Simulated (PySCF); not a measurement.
**C6H10Si (SMILES C#CC[SiH2]/C=C/C): density, localisation and related maps**

Input file:

```
{"job": {"kind": "uv", "xc": "PBE0", "basis": "def2-SVPD", "nstates": 8, "ntriplets": 3}, "charge": 0, "multiplicity": 1}
C     -2.291933     1.856186     0.059890
C     -2.130642     0.765354     0.527097
C     -1.923535    -0.550630     1.074554
Si    -0.793267    -1.631234    -0.031380
C      0.929217    -0.894808    -0.136209
C      1.277158     0.320602     0.270394
C      2.648159     0.898543     0.166779
H     -2.440983     2.814706    -0.338177
H     -1.486233    -0.454913     2.071274
H     -2.893842    -1.038380     1.190631
H     -1.391082    -1.741952    -1.368497
H     -0.724946    -2.962187     0.592837
H      1.698172    -1.519232    -0.578725
H      0.535895     0.977334     0.708388
H      3.003679     1.203175     1.150883
H      3.347757     0.181497    -0.256844
H      2.629429     1.787968    -0.463346
```

Run with:

```sh
OMP_NUM_THREADS=1 python probes_run.py task.json out
```

Geometry: GFN2-xTB.

The calculation used PBE0/def2-SVPD, SCF density, gas phase in PySCF 2.14.0.

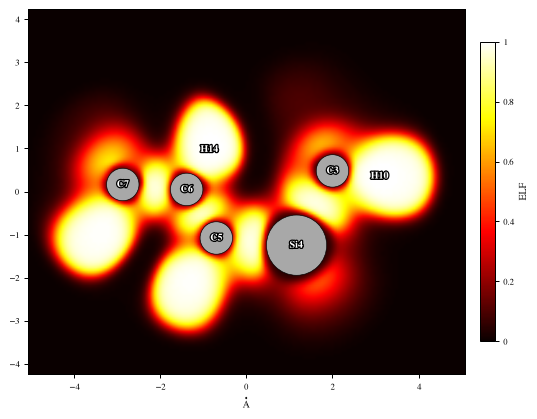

Figure 1. Electron localisation function on the plane of atoms Si4, C3 and H10. Grey discs cover the atomic cores.

### Describe what can be read from this map.

- Atoms in the plane: C, Si and H.
- C–Si (1.88 Å): the ELF peaks at about 0.95 between the atoms: a shared electron pair.
- C–C (1.33 Å): the ELF peaks at about 0.95 between the atoms (a multiple bond).

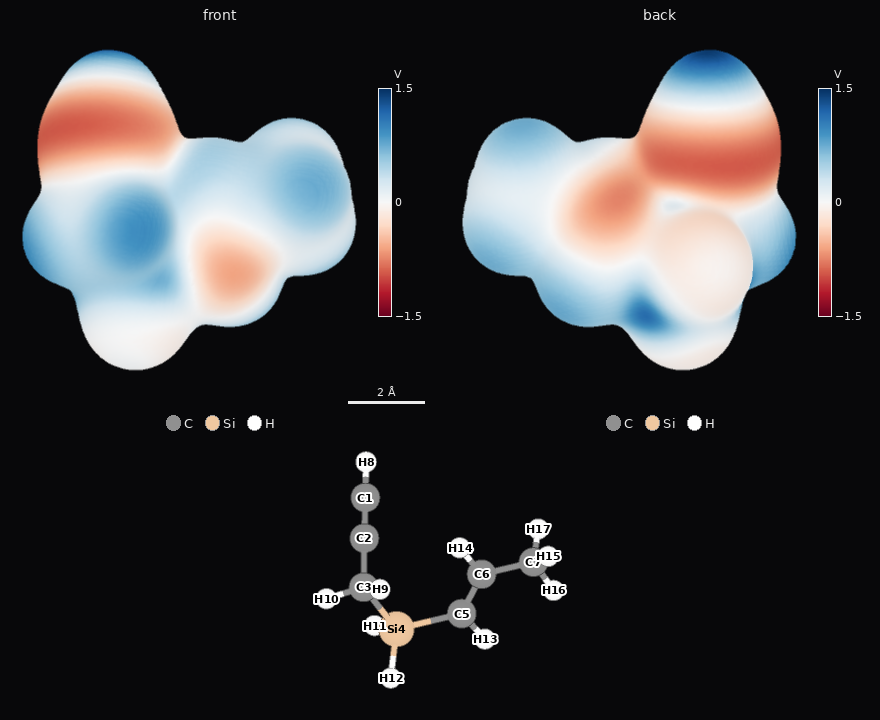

Figure 2. The molecular electrostatic potential painted on the density surface at 0.002 e/bohr³, seen from the front and from behind; red is negative and blue positive. The bare structure is drawn below in the same view.

### Which sites attract a positive test charge, and which a negative one?

A positive charge is drawn to the negative regions and a negative charge to the positive ones. The most negative region (about −0.9 V) lies over C1 and C2, the most positive (about +1.3 V) over H8.

### How polar is the molecule by this calculation?

Its dipole moment is 0.97 D.

The TDDFT PBE0/def2-SVPD run behind this (17 atoms in its input) needed 83 s of wall time on one thread of Arm Neoverse N1, with a peak memory of 1 GiB. The host was shared, so the time is rough.
